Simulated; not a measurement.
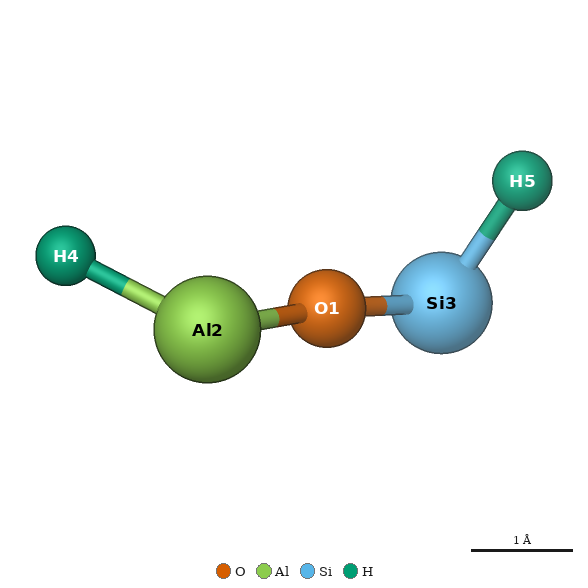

Numbered structure. Charge 0, doublet. Computed geometry: PBE0-D4/def2-TZVP optimisation. No frequency run is at hand to confirm it as a minimum.

Which atoms are bonded, and how long are the bonds?

```
  bond  length (Å)
O1–Al2       1.700
O1–Si3       1.634
Al2–H4       1.605
Si3–H5       1.546
```

Run time: the PBE0-D4/def2-TZVP relaxation behind this (5 atoms in its input) took 57 s on 2 threads of Arm Neoverse V2. The host was shared with other jobs. The program was a development build.
